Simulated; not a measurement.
## Run report: CH$_{4}$Cl$_{2}$SSn, geometry relaxation

- system: CH$_{4}$Cl$_{2}$SSn
- method: RKS PBE0-D4/def2-SVP

Figures and captions count atoms from 1; the log counts them from 0 in places.

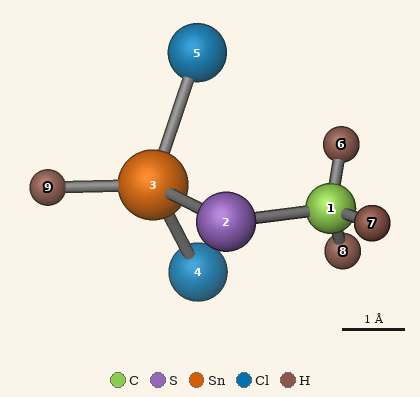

*The starting structure (ball-and-stick view, seen at a tilt; atoms are numbered from 1 in the order of the input). Sticks mark near contacts.*

Bond lengths as drawn: Cl–Sn 2.37 Å, C–H 1.11 Å, C–S 1.84 Å, H–Sn 1.72 Å and S–Sn 2.41 Å.

The input:
```yaml
crystal:
  periodic: [false, false, false]
  atoms:
    - { symbol: C, position_ang: [0.918355, -1.118929, -0.773078] }
    - { symbol: S, position_ang: [0.834713, -0.838665, 1.044194] }
    - { symbol: Sn, position_ang: [-0.755836, 0.972374, 1.02104] }
    - { symbol: Cl, position_ang: [-2.704556, 0.223612, -0.103973] }
    - { symbol: Cl, position_ang: [0.1061, 2.682055, -0.378508] }
    - { symbol: H, position_ang: [1.285035, -0.216524, -1.298076] }
    - { symbol: H, position_ang: [1.641452, -1.944034, -0.917642] }
    - { symbol: H, position_ang: [-0.067114, -1.422935, -1.174287] }
    - { symbol: H, position_ang: [-1.169748, 1.616845, 2.563231] }
basis:
  gaussian: { orbitals: def2-SVP }
hamiltonian:
  xc: pbe0
  dispersion: d4
output:
  forces: true
relax:
  f_tol: 0.003
  max_steps: 120
```

Launch command:
```bash
dft run input.yaml --threads 1 --pin off --max-ram 2560MiB --backend cpu --events-out ev --progress --plain --runs-dir out
```

What the program printed:
```
The last accepted step is kept in [file] (removed where the run ends without a failure and the disk answers)
Engine: dft, aarch64-unknown-linux-gnu
Functional definition: PBE0
  parameter a = 0.25
  parameter kappa = 0.804
  parameter beta = 0.06672455060314922
  exchange = (1 - a)*pbe_x(kappa = kappa, mu = beta*pi^2/3) + a*exact_x
  correlation = pbe_c(beta = beta)
1261 factors; integrals over basis functions are off by at most 3.2e-4 eV
mean field evaluation 1: about -42788.6991 eV, gradient 3.6e1 eV
mean field evaluation 2: about -42786.5742 eV, gradient 4.5e1 eV
mean field evaluation 4: about -42792.0219 eV, gradient 1.0e0 eV
mean field evaluation 8: about -42792.0643 eV, gradient 2.0e-2 eV
mean field -42792.06427727 eV, -1572.5793566866 hartree, gradient 8.4e-5 eV, S^2 0.000000; 0 other end points of the search recorded, 0 dependent functions left out
the calculation of the forces begins
reference -42792.06430658 eV, -1572.5793577638 hartree; 41, 41 occupied and 73, 73 virtual orbitals, 1261 factors
relax step   1: F+E_penalty+E_count = -42792.32836547 eV  Δ(F+E_penalty+E_count) = +0.000e0 eV  max|allowed force component| = 2.944e-1 eV/Å  Δτ_max = 0.0000 Å  (25 SCF iters, accepted)
these checks for a lower state are left out or cut short: starts, cluster_reference, orbital_swaps, neighbouring_geometries, increment
1261 factors; integrals over basis functions are off by at most 3.1e-4 eV
mean field evaluation 16: about -42792.0240 eV, gradient 3.5e0 eV
mean field -42792.07762043 eV, -1572.5798470386 hartree, gradient 6.7e-6 eV, S^2 0.000000; 0 other end points of the search recorded, 0 dependent functions left out
the calculation of the forces begins
reference -42792.07764963 eV, -1572.5798481119 hartree; 41, 41 occupied and 73, 73 virtual orbitals, 1261 factors
relax step   2: F+E_penalty+E_count = -42792.34572957 eV  Δ(F+E_penalty+E_count) = -1.736e-2 eV  max|allowed force component| = 1.606e-1 eV/Å  Δτ_max = 0.0403 Å  (30 SCF iters, accepted)
these checks for a lower state are left out or cut short: starts, cluster_reference, orbital_swaps, neighbouring_geometries, increment
1261 factors; integrals over basis functions are off by at most 3.0e-4 eV
mean field -42792.08287382 eV, -1572.5800400974 hartree, gradient 6.1e-6 eV, S^2 0.000000; 0 other end points of the search recorded, 0 dependent functions left out
the calculation of the forces begins
reference -42792.08290300 eV, -1572.5800411697 hartree; 41, 41 occupied and 73, 73 virtual orbitals, 1261 factors
relax step   3: F+E_penalty+E_count = -42792.35005949 eV  Δ(F+E_penalty+E_count) = -4.330e-3 eV  max|allowed force component| = 7.774e-2 eV/Å  Δτ_max = 0.0141 Å  (31 SCF iters, accepted)
these checks for a lower state are left out or cut short: starts, cluster_reference, orbital_swaps, neighbouring_geometries, increment
1261 factors; integrals over basis functions are off by at most 3.0e-4 eV
mean field evaluation 32: about -42792.0835 eV, gradient 6.6e-4 eV
mean field -42792.08351169 eV, -1572.5800635385 hartree, gradient 1.5e-5 eV, S^2 0.000000; 0 other end points of the search recorded, 0 dependent functions left out
the calculation of the forces begins
reference -42792.08354092 eV, -1572.5800646129 hartree; 41, 41 occupied and 73, 73 virtual orbitals, 1261 factors
relax step   4: F+E_penalty+E_count = -42792.35020268 eV  Δ(F+E_penalty+E_count) = -1.432e-4 eV  max|allowed force component| = 4.579e-2 eV/Å  Δτ_max = 0.0124 Å  (24 SCF iters, accepted)
these checks for a lower state are left out or cut short: starts, cluster_reference, orbital_swaps, neighbouring_geometries, increment
1261 factors; integrals over basis functions are off by at most 3.0e-4 eV
mean field -42792.08346432 eV, -1572.5800617979 hartree, gradient 1.2e-5 eV, S^2 0.000000; 0 other end points of the search recorded, 0 dependent functions left out
the calculation of the forces begins
reference -42792.08349353 eV, -1572.5800628713 hartree; 41, 41 occupied and 73, 73 virtual orbitals, 1261 factors
relax step   5: F+E_penalty+E_count = -42792.35038676 eV  Δ(F+E_penalty+E_count) = -1.841e-4 eV  max|allowed force component| = 1.409e-2 eV/Å  Δτ_max = 0.0063 Å  (24 SCF iters, accepted)
these checks for a lower state are left out or cut short: starts, cluster_reference, orbital_swaps, neighbouring_geometries, increment
1261 factors; integrals over basis functions are off by at most 3.0e-4 eV
mean field -42792.08352465 eV, -1572.5800640150 hartree, gradient 3.5e-5 eV, S^2 0.000000; 0 other end points of the search recorded, 0 dependent functions left out
the calculation of the forces begins
reference -42792.08355387 eV, -1572.5800650886 hartree; 41, 41 occupied and 73, 73 virtual orbitals, 1261 factors
relax step   6: F+E_penalty+E_count = -42792.35040165 eV  Δ(F+E_penalty+E_count) = -1.489e-5 eV  max|allowed force component| = 5.986e-3 eV/Å  Δτ_max = 0.0013 Å  (20 SCF iters, accepted)
these checks for a lower state are left out or cut short: starts, cluster_reference, orbital_swaps, neighbouring_geometries, increment
1261 factors; integrals over basis functions are off by at most 3.0e-4 eV
mean field -42792.08357368 eV, -1572.5800658167 hartree, gradient 3.1e-5 eV, S^2 0.000000; 0 other end points of the search recorded, 0 dependent functions left out
the calculation of the forces begins
reference -42792.08360289 eV, -1572.5800668903 hartree; 41, 41 occupied and 73, 73 virtual orbitals, 1261 factors
relax step   7: F+E_penalty+E_count = -42792.35040482 eV  Δ(F+E_penalty+E_count) = -3.169e-6 eV  max|allowed force component| = 1.938e-3 eV/Å  Δτ_max = 0.0014 Å  (20 SCF iters, accepted)
1261 factors; integrals over basis functions are off by at most 3.0e-4 eV
mean field evaluation 64: about -42792.0836 eV, gradient 8.0e-5 eV
```

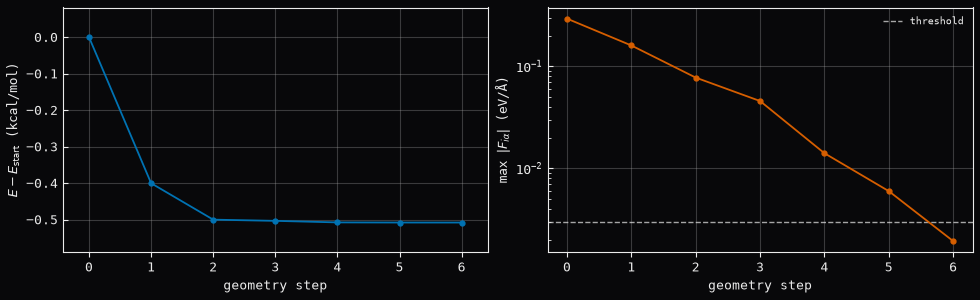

*Progress of the relaxation, step by step (the first geometry is step 0 here and step 1 in the log).*

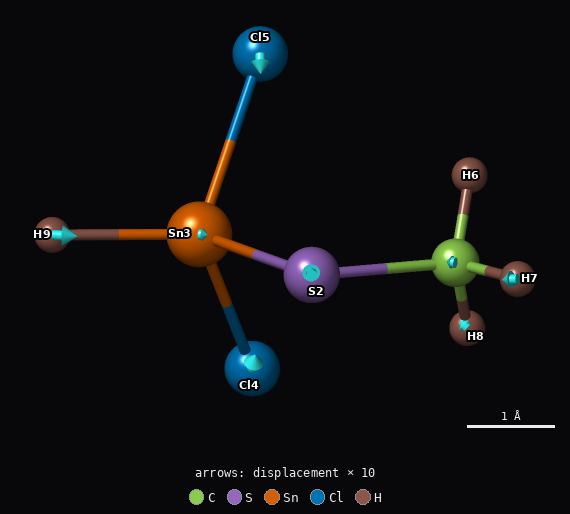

*The starting structure with the displacements as teal arrows, magnified 10 times (ball-and-stick view, seen at a tilt). The two geometries are laid on each other by the best rigid fit.*

H9 moves most after the best rigid fit: 0.030 Å. Largest moves by element: H 0.030 Å, Cl 0.026 Å, S 0.021 Å, C 0.011 Å, Sn 0.010 Å. Among the contacts that change: S2–Sn3 2.410 → 2.383 Å, Sn3–Cl4 2.371 → 2.347 Å, Sn3–H9 1.722 → 1.702 Å, C1–S2 1.841 → 1.826 Å. Over 6 geometry steps the energy falls by 0.51 kcal/mol. Largest force component: 0.29 eV/Å at the start, 0.0019 eV/Å at the end. (Atoms are counted from 1 in the order of the input.)

```
mean field -42792.08357368 eV, -1572.5800658167 hartree, gradient 3.1e-5 eV, S^2 0.000000; 1 other end points of the search recorded, 0 dependent functions left out
the calculation of the forces begins
reference -42792.08360289 eV, -1572.5800668903 hartree; 41, 41 occupied and 73, 73 virtual orbitals, 1261 factors
Total energy: -42792.35043403 eV, -1572.5898727539 hartree
Atom 0 at     0.912319    -1.111136    -0.767306 Å, force     0.000224    -0.000352     0.001938 eV/Å
Atom 1 at     0.822989    -0.824063     1.033857 Å, force     0.000047     0.000696    -0.001603 eV/Å
Atom 2 at    -0.750480     0.965909     1.014891 Å, force    -0.000086    -0.000331    -0.001112 eV/Å
Atom 3 at    -2.679407     0.226368    -0.099641 Å, force     0.000197     0.000267     0.000129 eV/Å
Atom 4 at     0.097646     2.660138    -0.370914 Å, force    -0.000240     0.000142     0.000522 eV/Å
Atom 5 at     1.281142    -0.219537    -1.292274 Å, force     0.000125     0.000283    -0.000029 eV/Å
Atom 6 at     1.627600    -1.932743    -0.906937 Å, force     0.000151    -0.000504    -0.000166 eV/Å
Atom 7 at    -0.064741    -1.412118    -1.168949 Å, force    -0.000477    -0.000082    -0.000036 eV/Å
Atom 8 at    -1.158668     1.600981     2.540174 Å, force     0.000059    -0.000119     0.000357 eV/Å
Dipole moment:     0.171936    -0.173981     0.175733 e Å
```

Trajectory as extended XYZ (Å, eV, eV/Å), 7 frames, from step=1 to step=7:
```
9
Properties=species:S:1:pos:R:3:forces:R:3 step=1 energy=-42792.32837
C     0.9184   -1.1189   -0.7731    0.0177  -0.0239  -0.0084
S     0.8347   -0.8387    1.0442   -0.2256   0.2281  -0.2930
Sn   -0.7558    0.9724    1.0210    0.0117  -0.0254  -0.1144
Cl   -2.7046    0.2236   -0.1040    0.2944   0.1129   0.1646
Cl    0.1061    2.6821   -0.3785   -0.1309  -0.2592   0.2068
H     1.2850   -0.2165   -1.2981   -0.0881  -0.2209   0.1407
H     1.6415   -1.9440   -0.9176   -0.1840   0.2098   0.0381
H    -0.0671   -1.4229   -1.1743    0.2441   0.0754   0.1114
H    -1.1697    1.6168    2.5632    0.0608  -0.0968  -0.2457
9
Properties=species:S:1:pos:R:3:forces:R:3 step=2 energy=-42792.34573
C     0.9096   -1.1082   -0.7703    0.0030   0.0030   0.0677
S     0.8173   -0.8186    1.0375    0.1274  -0.1556  -0.1035
Sn   -0.7474    0.9622    1.0189   -0.0049   0.0053  -0.0102
Cl   -2.6658    0.2256   -0.0943   -0.1393  -0.0536  -0.0769
Cl    0.0992    2.6448   -0.3647    0.0614   0.1237  -0.0967
H     1.2780   -0.2135   -1.2941   -0.0259  -0.0567   0.0306
H     1.6283   -1.9303   -0.9060   -0.0518   0.0581   0.0065
H    -0.0693   -1.4116   -1.1708    0.0623   0.0215   0.0220
H    -1.1615    1.6033    2.5267   -0.0322   0.0542   0.1606
9
Properties=species:S:1:pos:R:3:forces:R:3 step=3 energy=-42792.35006
C     0.9096   -1.1079   -0.7665    0.0131  -0.0085   0.0658
S     0.8247   -0.8265    1.0398   -0.0027  -0.0043  -0.0777
Sn   -0.7481    0.9625    1.0119   -0.0025   0.0059   0.0241
Cl   -2.6759    0.2220   -0.1028   -0.0032  -0.0024  -0.0042
Cl    0.1024    2.6543   -0.3747    0.0019   0.0027  -0.0042
H     1.2761   -0.2126   -1.2874   -0.0031  -0.0152   0.0007
H     1.6257   -1.9288   -0.9091   -0.0123   0.0121  -0.0103
H    -0.0697   -1.4078   -1.1644    0.0153   0.0013  -0.0012
H    -1.1565    1.5985    2.5360   -0.0066   0.0082   0.0070
9
Properties=species:S:1:pos:R:3:forces:R:3 step=4 energy=-42792.35020
C     0.9140   -1.1132   -0.7702   -0.0224   0.0301   0.0458
S     0.8214   -0.8231    1.0326    0.0089  -0.0118  -0.0233
Sn   -0.7522    0.9680    1.0182    0.0034  -0.0056  -0.0199
Cl   -2.6803    0.2260   -0.0977    0.0054   0.0069   0.0059
Cl    0.0989    2.6602   -0.3695   -0.0070  -0.0035   0.0075
H     1.2822   -0.2209   -1.2942    0.0011  -0.0009  -0.0044
H     1.6298   -1.9343   -0.9084    0.0031  -0.0032   0.0076
H    -0.0632   -1.4144   -1.1711    0.0001  -0.0016  -0.0045
H    -1.1623    1.6057    2.5432    0.0075  -0.0104  -0.0148
9
Properties=species:S:1:pos:R:3:forces:R:3 step=5 energy=-42792.35039
C     0.9120   -1.1107   -0.7674   -0.0038   0.0045   0.0044
S     0.8231   -0.8248    1.0335    0.0012   0.0009   0.0141
Sn   -0.7501    0.9653    1.0150   -0.0001   0.0001  -0.0005
Cl   -2.6786    0.2251   -0.0999   -0.0008   0.0007  -0.0002
Cl    0.0992    2.6584   -0.3715   -0.0007   0.0011   0.0002
H     1.2800   -0.2179   -1.2909    0.0010  -0.0032  -0.0067
H     1.6276   -1.9319   -0.9076    0.0003  -0.0012  -0.0041
H    -0.0657   -1.4114   -1.1678    0.0022  -0.0020  -0.0069
H    -1.1591    1.6017    2.5396    0.0007  -0.0010  -0.0002
9
Properties=species:S:1:pos:R:3:forces:R:3 step=6 energy=-42792.35040
C     0.9121   -1.1109   -0.7674   -0.0007   0.0012   0.0060
S     0.8230   -0.8244    1.0340    0.0002   0.0006  -0.0002
Sn   -0.7503    0.9656    1.0150    0.0000  -0.0003  -0.0016
Cl   -2.6790    0.2258   -0.0998    0.0000   0.0006   0.0003
Cl    0.0985    2.6591   -0.3713   -0.0006   0.0004   0.0007
H     1.2805   -0.2188   -1.2917    0.0004  -0.0006  -0.0019
H     1.6276   -1.9322   -0.9073    0.0003  -0.0009  -0.0016
H    -0.0651   -1.4118   -1.1686    0.0002  -0.0006  -0.0020
H    -1.1589    1.6013    2.5399    0.0002  -0.0002   0.0004
9
Properties=species:S:1:pos:R:3:forces:R:3 step=7 energy=-42792.35040
C     0.9123   -1.1111   -0.7673    0.0002  -0.0004   0.0019
S     0.8230   -0.8241    1.0339    0.0000   0.0007  -0.0016
Sn   -0.7505    0.9659    1.0149   -0.0001  -0.0003  -0.0011
Cl   -2.6794    0.2264   -0.0996    0.0002   0.0003   0.0001
Cl    0.0976    2.6601   -0.3709   -0.0002   0.0001   0.0005
H     1.2811   -0.2195   -1.2923    0.0001   0.0003   0.0000
H     1.6276   -1.9327   -0.9069    0.0002  -0.0005  -0.0002
H    -0.0647   -1.4121   -1.1689   -0.0005  -0.0001   0.0000
H    -1.1587    1.6010    2.5402    0.0001  -0.0001   0.0004
```

Results in brief:

| quantity | value |
| --- | --- |
| outcome | converged |
| total energy | −42792.3504 eV |
| mean-field energy | −42792.0836 eV |
| largest force (length of the vector) at the end | 0.002 eV/Å |
| hardware | 1 thread of Arm Neoverse V2, 112 GiB of memory available, shared host |
| wall time | 61 s |
| peak memory | 0.3 GiB |
